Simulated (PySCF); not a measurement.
**C$_{6}$H$_{7}$Cl$_{3}$Ti (SMILES C[c-]12->[Ti+]345([Cl])([Cl])([Cl])<-[cH]([cH]->3[cH]->41)[cH]->52): density, localisation and related maps**

The calculation's input:

```
{"job": {"kind": "uv", "xc": "PBE0", "basis": "def2-SVPD", "ip": false, "nstates": 15}, "charge": 0, "multiplicity": 1}
Ti    -0.274054    -0.485089    -1.338702
C      0.338414     0.533227     0.666459
C      1.189661     1.756808     0.621972
C     -1.081390     0.491650     0.622207
C     -1.493430    -0.859254     0.609341
C     -0.331427    -1.669684     0.670882
C      0.791124    -0.815092     0.713763
H      2.154677     1.545158     0.141564
H      1.386599     2.129728     1.640035
H      0.693959     2.557798     0.056077
H     -1.733206     1.359032     0.539000
H     -2.516692    -1.218268     0.509876
H     -0.309881    -2.757171     0.627486
H      1.833210    -1.128565     0.713358
Cl     1.783072    -0.476640    -2.144372
Cl    -1.217544     1.256926    -2.307863
Cl    -1.241624    -2.221185    -2.280830
```

Launched as:

```sh
OMP_NUM_THREADS=2 python probes_run.py task.json out
```

Geometry: PBE0-D3(BJ)/def2-SVP.

These are results of PySCF 2.14.0, PBE0/def2-SVPD, SCF density, gas phase, not measurements.

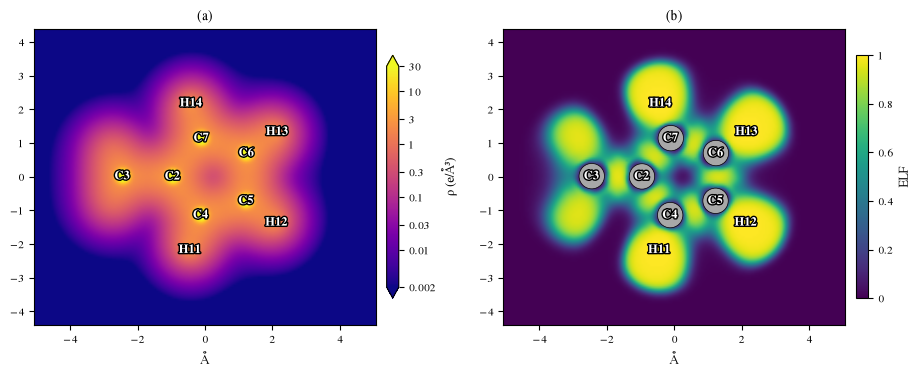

Figure 1. (a) electron density; (b) ELF on the plane of atoms C4, C2 and C7. Grey discs cover the atomic cores in the ELF map.

**Describe what can be read from this map.**

Atoms in the plane: C and H. C–C (1.41 Å): the density is about 2 e/Å³ at the midpoint; the ELF peaks at about 0.95 between the atoms, as expected for a covalent bond. C–H (1.09 Å): ρ is about 2 e/Å³ halfway; the ELF climbs to about 1 towards the hydrogen, as it does in any bond to H; a covalent bond by its length. C–C (1.49 Å): the density is about 1.7 e/Å³ at the midpoint; the ELF peaks at about 0.95 between the atoms; a covalent bond.

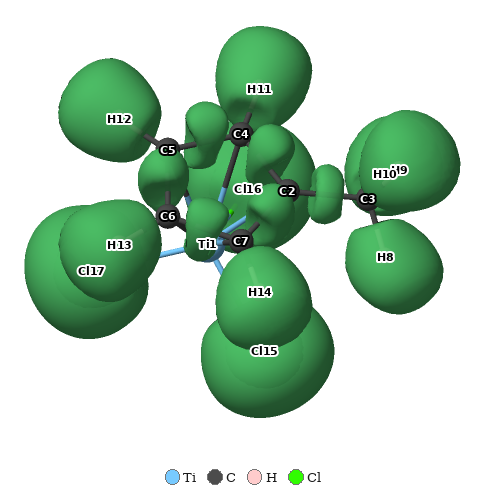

Figure 2. Isosurface of the ELF at 0.75 (green), seen at a tilt. Only the valence region is drawn (cores and ρ < 0.01 e/Å³ removed).

**What do the ELF domains correspond to?**

At this value the surface marks out six regions between bonded C–C atoms (shared pairs), seven regions around hydrogen nuclei and three regions wrapped around Cl (the valence shell of each).


 Ti–Cl (2.20 Å): the ELF peaks at about 0.85 in the valence shell of Cl, 0.8 Å from its nucleus, and is about 0.40 at the midpoint.

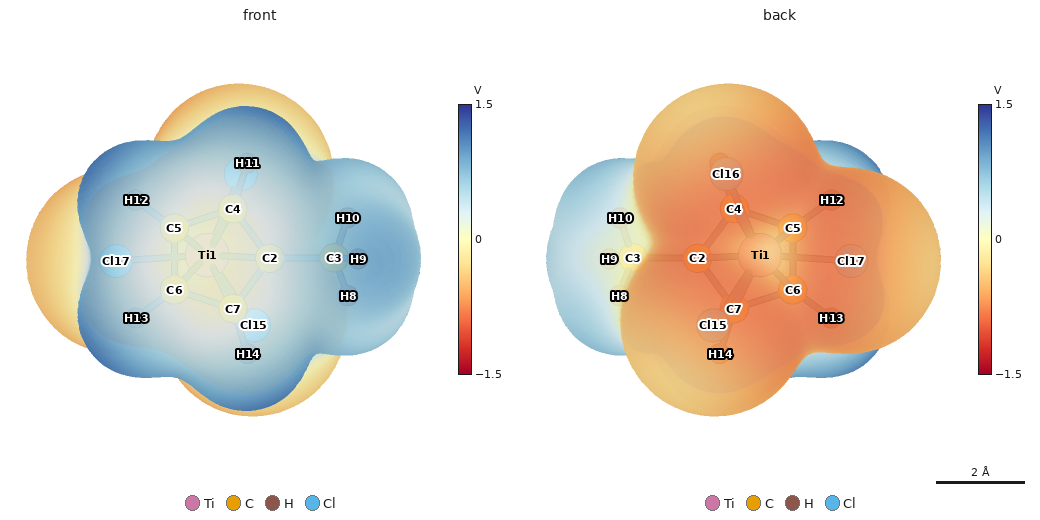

Figure 3. The electrostatic potential painted on the density surface at 0.001 e/bohr³, seen from the front and from behind; red is negative and blue positive.

**Which sites attract a positive test charge, and which a negative one?**

A positive charge is drawn to the negative regions and a negative charge to the positive ones. The most negative region (about −0.8 V) lies over Cl15, Cl16 and Cl17, the most positive (about +1.1 V) over H11, H12, H13 and H14.

**How polar is the molecule by this calculation?**

Its dipole moment is 4.79 D.

Time and hardware: the TDDFT PBE0/def2-SVPD run behind this (17 atoms in its input) needed 86 s (wall time) on 2 threads of Intel Xeon Platinum 8259CL, with a peak memory of 1.9 GiB. The host was shared with other jobs, which can slow a run.
